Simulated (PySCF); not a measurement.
# UM06-2X/cc-pVTZ run of S2 (SMILES S=S)

What is the vertical ionisation energy of S2 at UM06-2X/cc-pVTZ? 

The results are computed with PySCF 2.14.0.

10 further runs of the same task are left out: 1 that didn't finish, 9 set aside as unsound or not needed. Runs told in other sessions of the task aren't counted.

### 1 Starting point

S2 has 2 atoms, charge 0, and is taken as a triplet. SMILES: `S=S`. Geometry: the measured bond length.

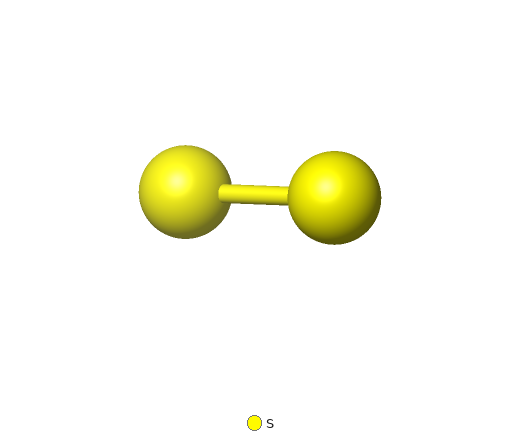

The structure, seen from a chosen angle (sulfur yellow).

### 2 The energy at UM06-2X/cc-pVTZ

The input, calc.py:

```python
from pyscf import gto, dft

system = gto.M(
    atom='''
S      0.000000     0.000000     0.000000
S      0.000000     0.000000     3.570071
''',
    max_memory=1860,
    unit='bohr',
    spin=2,
    verbose=4,
    basis='cc-pvtz',
)

calc0 = dft.UKS(system)
calc0.xc = 'm06-2x'
calc0.conv_tol = 1e-10
calc0.grids.level = 5
calc0.kernel()
if not calc0.converged:
    calc0 = calc0.newton().run(calc0.mo_coeff, calc0.mo_occ)

e_final = calc0.e_tot
print('E(%s) = %.9f' % ('M06-2X', e_final))
```

Started as:

```console
OMP_NUM_THREADS=1 python calc.py
```

Log:

```text
PySCF version 2.14.0

[INPUT] num. atoms = 2
[INPUT] num. electrons = 32
[INPUT] charge = 0
[INPUT] spin (= nelec alpha-beta = 2S) = 2
[INPUT] symmetry False subgroup None
[INPUT] Mole.unit = bohr
[INPUT] Symbol           X                Y                Z      unit          X                Y                Z       unit  Magmom
[INPUT]  1 S      0.000000000000   0.000000000000   0.000000000000 AA    0.000000000000   0.000000000000   0.000000000000 Bohr   0.0
[INPUT]  2 S      0.000000000000   0.000000000000   1.889200214566 AA    0.000000000000   0.000000000000   3.570071000000 Bohr   0.0

nuclear repulsion = 71.7072573626687
number of shells = 18
number of NR pGTOs = 118
number of NR cGTOs = 68
basis = cc-pvtz
ecp = {}

[... 35 lines left out ...]
WARN: HOMO -0.211751807711533 >= LUMO -0.211751807711537
[... 34 lines left out ...]
converged SCF energy = -796.366036324437  <S^2> = 2.0106888  2S+1 = 3.0071175
E(M06-2X) = -796.366036324
```

Wall time 21 s (1 thread of Arm Neoverse V1, shared host); peak memory 0.35 GiB.

### 3 The doublet cation at the same level

The input, start.xyz:

```xyz
2

S      0.000000     0.000000     0.000000
S      0.000000     0.000000     1.889200
```

The input, calc.py:

```python
from pyscf import gto, dft

mol = gto.M(
    atom='start.xyz',
    charge=1,
    basis='cc-pvtz',
    spin=1,
    verbose=4,
    max_memory=1860,
)

myscf = dft.UKS(mol)
myscf.xc = 'm06-2x'
myscf.conv_tol = 1e-10
myscf.grids.level = 5
myscf.kernel()
if not myscf.converged:
    myscf = myscf.newton().run(myscf.mo_coeff, myscf.mo_occ)

e_final = myscf.e_tot
print(f'total energy: {e_final:.8f} hartree')
```

Started as:

```console
OMP_NUM_THREADS=1 python calc.py
```

Log:

```text
PySCF version 2.14.0

[INPUT] num. atoms = 2
[INPUT] num. electrons = 31
[INPUT] charge = 1
[INPUT] spin (= nelec alpha-beta = 2S) = 1
[INPUT] symmetry False subgroup None
[INPUT] Mole.unit = angstrom
[INPUT] Symbol           X                Y                Z      unit          X                Y                Z       unit  Magmom
[INPUT]  1 S      0.000000000000   0.000000000000   0.000000000000 AA    0.000000000000   0.000000000000   0.000000000000 Bohr   0.0
[INPUT]  2 S      0.000000000000   0.000000000000   1.889200000000 AA    0.000000000000   0.000000000000   3.570070594528 Bohr   0.0

nuclear repulsion = 71.7072655068389
number of shells = 18
number of NR pGTOs = 118
number of NR cGTOs = 68
basis = cc-pvtz
ecp = {}

[... 33 lines left out ...]
[... the frontier-level lines of each cycle are left out ...]
[... 40 lines left out ...]
converged SCF energy = -796.010441906281  <S^2> = 0.75456983  2S+1 = 2.0045646
total energy: -796.01044191 hartree
```

Run time: 17 s. Hardware: 1 thread of Arm Neoverse V1, shared host; peak memory 0.35 GiB.

### 4 Results

Level: UM06-2X/cc-pVTZ.

| quantity | value |
| --- | --- |
| triplet S2: total energy | -796.36604 Eh |
| triplet S2: dipole moment | 0.00 D |
| triplet S2: HOMO energy (highest over α and β) | -8.09 eV |
| triplet S2: LUMO energy (lowest over α and β) | -2.76 eV |
| triplet S2: ⟨S²⟩ | 2.011 |
| doublet cation: total energy | -796.01044 Eh |
| doublet cation: HOMO energy (highest over α and β) | -15.65 eV |
| doublet cation: LUMO energy (lowest over α and β) | -11.34 eV |
| doublet cation: ⟨S²⟩ | 0.755 |
| vertical ionisation energy (to the doublet cation) | 9.676 eV |

In words: Removing an electron at fixed nuclei costs 9.68 eV (223 kcal/mol).
